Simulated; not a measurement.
GaSiH4SClO: molecular dynamics

System: GaSiH4SClO.
Method: RKS PBE, rpa/def2-SVP.

The geometry comes from this level: PBE0-D4/def2-TZVP.

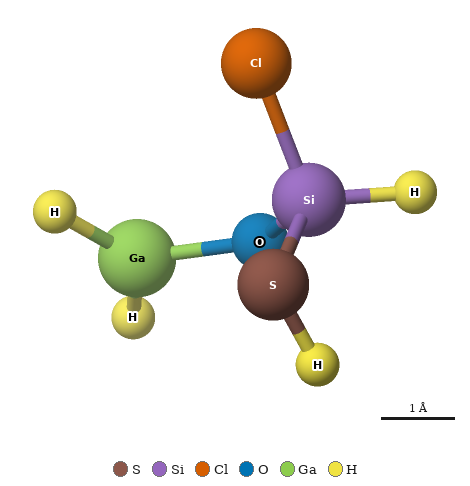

*The structure as given in the input (ball-and-stick view, seen at a tilt). Sticks mark near contacts.*

Bond lengths as drawn: Cl–Si 2.06 Å, Ga–H 1.55 to 1.56 Å, Ga–O 1.80 Å, H–S 1.35 Å, H–Si 1.47 Å, O–Si 1.61 Å and S–Si 2.13 Å.

## Input
```yaml
crystal:
  periodic: [false, false, false]
  atoms:
    - {symbol: S, position_ang: [-1.031255, 1.992626, 0.695423]}
    - {symbol: Si, position_ang: [0.678123, 0.720170, 0.652065]}
    - {symbol: Cl, position_ang: [1.884814, 1.569286, -0.780537]}
    - {symbol: O, position_ang: [0.310065, -0.801521, 0.280911]}
    - {symbol: Ga, position_ang: [-0.386614, -1.630462, -1.161261]}
    - {symbol: H, position_ang: [-1.599935, 1.305264, 1.702705]}
    - {symbol: H, position_ang: [1.404962, 0.739234, 1.935405]}
    - {symbol: H, position_ang: [-0.532984, -0.774877, -2.451481]}
    - {symbol: H, position_ang: [-0.727176, -3.119700, -0.873241]}
basis:
  gaussian: {orbitals: def2-SVP}
hamiltonian: {xc: {name: PBE}}
correlation: {method: rpa}
md: {timestep: 1 fs, n_steps: 50, ensemble: nvt_nose_hoover, temperature: 500, initial_velocities: maxwell_boltzmann, seed: 31}
```

Launch command:
```bash
dft run in.yaml --threads 4 --pin off --events-out ev --progress --plain --max-ram 10444MiB
```

## Log
```
Error: forces are implemented only for Hartree–Fock and Kohn–Sham states of molecules, for MP2, coupled cluster and FCI on these and for active spaces without a correction or with SC-NEVPT2: ask for no forces
```

## What the run reported

```json
{"quantity": "outcome", "value": "refused by the program"}
{"quantity": "hardware", "value": "4 threads of Arm Neoverse V2, 23 GiB of memory available, shared host"}
```

## Diagnosis

The program refused the input: “forces are implemented only for Hartree–Fock and Kohn–Sham states of molecules, for MP2, coupled cluster and FCI on these and for active spaces without a correction or with SC-NEVPT2: ask for no forces”

Cost: the run behind this (9 atoms in its input) lasted 0.05 s of wall time on 4 threads of Arm Neoverse V2. The machine was shared with other jobs. The program was a development build.
